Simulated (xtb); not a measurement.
**C3H7S− (SMILES C[CH-]SC): GFN0-xTB**

Aim: the energy change on altering one bond length of C3H7S− at GFN0-xTB, from 2 runs. 

The results are computed with xtb 6.7.1.

5 further runs of the same task are left out: 5 set aside as unsound or not needed.

## 1. The molecule

The species is C3H7S− (11 atoms), meant as a singlet with charge -1. As SMILES, `C[CH-]SC`. The shape is that of a GFN2-xTB optimisation. This is one conformer, not always the lowest.

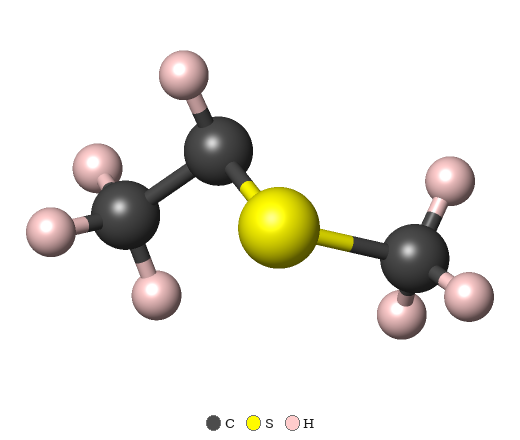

The structure, seen from a chosen angle (carbon dark grey, sulfur yellow, hydrogen pink).

## 2. Energy and gradient at GFN0-xTB

Contents of input.inp:

```
$chrg -1
$spin 0
$end
```

Contents of start.xyz:

```xyz
11

C     -1.29121     0.57997     1.02815
C      0.20808     0.38446     0.85499
S      0.59228    -1.19667     0.15118
C      1.14075    -0.61833    -1.52950
H     -1.48089     1.61166     1.35634
H     -1.79335    -0.08305     1.75910
H     -1.80005     0.43919     0.06918
H      0.69589     0.40053     1.84905
H      0.28448    -0.21060    -2.06352
H      1.89104     0.15803    -1.39895
H      1.55299    -1.46519    -2.07603
```

Command:

```
xtb start.xyz --json --gfn 0 --input input.inp --grad > out.txt 2> xtb.err
```

Log:

```text
* xtb version 6.7.1
   ID    Z sym.   atoms
    1    6 C      1, 2, 4
    2   16 S      3
    3    1 H      5-11

           -------------------------------------------------
          |                Calculation Setup                |
           -------------------------------------------------

          program call               : xtb start.xyz --json --gfn 0 --input input.inp --grad
          coordinate file            : start.xyz
          omp threads                :                     1

           -------------------------------------------------
          |                 G F N 0 - x T B                 |
           -------------------------------------------------

      * Hamiltonian:
        H0-scaling (s, p, d)           2.000000    2.486800    2.270000
        zeta-weighting                 1.000000
      * Dispersion:
        s8                             2.850000
        a1                             0.800000
        a2                             4.600000
        s9                             0.000000
      * Repulsion:
        kExp                           1.500000
        rExp                           1.000000
      * Coulomb:
        alpha                          0.000000
        third order                    atomic
        anisotropic                    false
      * Polar bond correction:
        rad-shift                      0.053700
        strength                      -0.012900
        en-exp                         3.484700
        en-scale                       0.509700

          ...................................................
          :                      SETUP                      :
          :.................................................:
          :  # basis functions                  36          :
          :  # atomic orbitals                  35          :
          :  # shells                           23          :
          :  # electrons                        26          :
          :  electronic temp.          300.0000000     K    :
          :  accuracy                    1.0000000          :
          :  -> integral cutoff          0.2500000E+02      :
          :  -> integral neglect         0.1000000E-07      :
          ...................................................
  Checking positiv definite overlap ...  done.

         #    Occupation            Energy/Eh            Energy/eV
      -------------------------------------------------------------
         1        2.0000           -0.7484352             -20.3660
       ...           ...                  ...                  ...
         7        2.0000           -0.5321460             -14.4804
         8        2.0000           -0.5275623             -14.3557
         9        2.0000           -0.5025693             -13.6756
        10        2.0000           -0.4862086             -13.2304
        11        2.0000           -0.4719252             -12.8417
        12        2.0000           -0.3968395             -10.7986
        13        2.0000           -0.3803193             -10.3490 (HOMO)
        14                         -0.2171603              -5.9092 (LUMO)
        15                         -0.1683173              -4.5801
        16                         -0.1488310              -4.0499
        17                         -0.1247964              -3.3959
        18                         -0.1073423              -2.9209
       ...                                ...                  ...
        35                          0.4633133              12.6074
      -------------------------------------------------------------
                  HL-Gap            0.1631590 Eh            4.4398 eV
             Fermi-level            0.0000000 Eh            0.0000 eV

 EHT (total)                   0 d,  0 h,  0 min,  0.002 sec
 EHT setup                      ...        0 min,  0.000 sec (  2.385%)
 Coordination number            ...        0 min,  0.000 sec (  1.266%)
 EEQ model density              ...        0 min,  0.000 sec (  1.351%)
 D4 Dispersion                  ...        0 min,  0.000 sec (  5.009%)
 Integral evaluation            ...        0 min,  0.001 sec ( 28.823%)
 Cholesky factorization         ...        0 min,  0.000 sec (  1.491%)
 Zeroth order Hamiltonian       ...        0 min,  0.000 sec ( 14.914%)
 Gradient calculation           ...        0 min,  0.001 sec ( 42.121%)

         :::::::::::::::::::::::::::::::::::::::::::::::::::::
         ::                     SUMMARY                     ::
         :::::::::::::::::::::::::::::::::::::::::::::::::::::
         :: total energy             -14.895308481547 Eh    ::
         :: gradient norm              0.040303204947 Eh/a0 ::
         :: HOMO-LUMO gap              4.439782901952 eV    ::
         ::.................................................::
         :: H0 energy                -13.926814008157 Eh    ::
         :: repulsion energy           0.154451304509 Eh    ::
         :: electrostat energy        -1.119870453530 Eh    ::
         :: -> Gsolv                   0.000000000000 Eh    ::
         ::    -> Gsasa                0.000000000000 Eh    ::
         ::    -> Gshift               0.000000000000 Eh    ::
         :: dispersion energy         -0.003075324369 Eh    ::
         :: short-range corr.          0.000000000000 Eh    ::
         :: add. restraining           0.000000000000 Eh    ::
         :: total charge              -1.000000000000 e     ::
         :::::::::::::::::::::::::::::::::::::::::::::::::::::

           -------------------------------------------------
          |                Property Printout                |
           -------------------------------------------------

    * Orbital Energies and Occupations

         #    Occupation            Energy/Eh            Energy/eV
      -------------------------------------------------------------
         1        2.0000           -0.7484352             -20.3660
         2        2.0000           -0.6271132             -17.0646
         3        2.0000           -0.6188408             -16.8395
         4        2.0000           -0.5936871             -16.1550
         5        2.0000           -0.5440153             -14.8034
         6        2.0000           -0.5337450             -14.5239
         7        2.0000           -0.5321460             -14.4804
         8        2.0000           -0.5275623             -14.3557
         9        2.0000           -0.5025693             -13.6756
        10        2.0000           -0.4862086             -13.2304
        11        2.0000           -0.4719252             -12.8417
        12        2.0000           -0.3968395             -10.7986
        13        2.0000           -0.3803193             -10.3490 (HOMO)
        14                         -0.2171603              -5.9092 (LUMO)
        15                         -0.1683173              -4.5801
        16                         -0.1488310              -4.0499
        17                         -0.1247964              -3.3959
        18                         -0.1073423              -2.9209
        19                         -0.0965435              -2.6271
        20                         -0.0877626              -2.3881
        21                         -0.0849813              -2.3125
        22                         -0.0740840              -2.0159
        23                         -0.0281144              -0.7650
        24                         -0.0044920              -0.1222
       ...                                ...                  ...
        35                          0.4633133              12.6074
      -------------------------------------------------------------
                  HL-Gap            0.1631590 Eh            4.4398 eV
             Fermi-level            0.0000000 Eh            0.0000 eV

     #   Z          covCN         q      C6AA      α(0)
     1   6 C        3.790    -0.224    27.932     7.618
     2   6 C        2.870    -0.224    35.812     9.779
     3  16 S        1.983    -0.153   144.880    20.294
     4   6 C        3.739    -0.334    30.877     8.023
     5   1 H        0.923    -0.036     3.770     3.037
     6   1 H        0.922    -0.031     3.663     2.993
     7   1 H        0.924    -0.001     3.069     2.739
     8   1 H        0.923    -0.001     3.078     2.744
     9   1 H        0.925     0.016     2.799     2.616
    10   1 H        0.925     0.011     2.874     2.651
    11   1 H        0.925    -0.022     3.469     2.912

 Mol. C6AA /au·bohr⁶  :       1712.754245
 Mol. C8AA /au·bohr⁸  :      47573.466717
 Mol. α(0) /au        :         65.407070

Wiberg/Mayer (AO) data.
largest (>0.10) Wiberg bond orders for each atom

 ---------------------------------------------------------------------------
     #   Z sym  total        # sym  WBO       # sym  WBO       # sym  WBO
 ---------------------------------------------------------------------------
     1   6 C    3.978 --     2 C    1.023     7 H    0.979     5 H    0.979
                             6 H    0.974
     2   6 C    3.245 --     3 S    1.164     1 C    1.023     8 H    0.984
     3  16 S    2.213 --     2 C    1.164     4 C    0.983
     4   6 C    3.979 --     3 S    0.983     9 H    0.981    10 H    0.980
                            11 H    0.979
     5   1 H    0.993 --     1 C    0.979
     6   1 H    0.985 --     1 C    0.974
     7   1 H    0.992 --     1 C    0.979
     8   1 H    1.002 --     2 C    0.984
     9   1 H    0.989 --     4 C    0.981
    10   1 H    0.987 --     4 C    0.980
    11   1 H    0.980 --     4 C    0.979
 ---------------------------------------------------------------------------

Topologies differ in total number of bonds
Writing topology from bond orders to xtbtopo.mol

 dipole moment from electron density (au)
     X       Y       Z
  -0.5793   0.0612  -1.4011  total (Debye):    3.857

           -------------------------------------------------
          | TOTAL ENERGY              -14.895308481547 Eh   |
          | GRADIENT NORM               0.040303204947 Eh/α |
          | HOMO-LUMO GAP               4.439782901952 eV   |
           -------------------------------------------------

------------------------------------------------------------------------
------------------------------------------------------------------------
 total:
 * wall-time:     0 d,  0 h,  0 min,  0.010 sec
 *  cpu-time:     0 d,  0 h,  0 min,  0.010 sec
 * ratio c/w:     1.000 speedup
 SCF:
 * wall-time:     0 d,  0 h,  0 min,  0.002 sec
 *  cpu-time:     0 d,  0 h,  0 min,  0.002 sec
 * ratio c/w:     0.999 speedup
```

Standard error:

```text
normal termination of xtb
```

It took 0.03 s on 1 thread of Intel Xeon Platinum 8488C (Sapphire Rapids), shared host.

(Continued in part 2 of 2.)
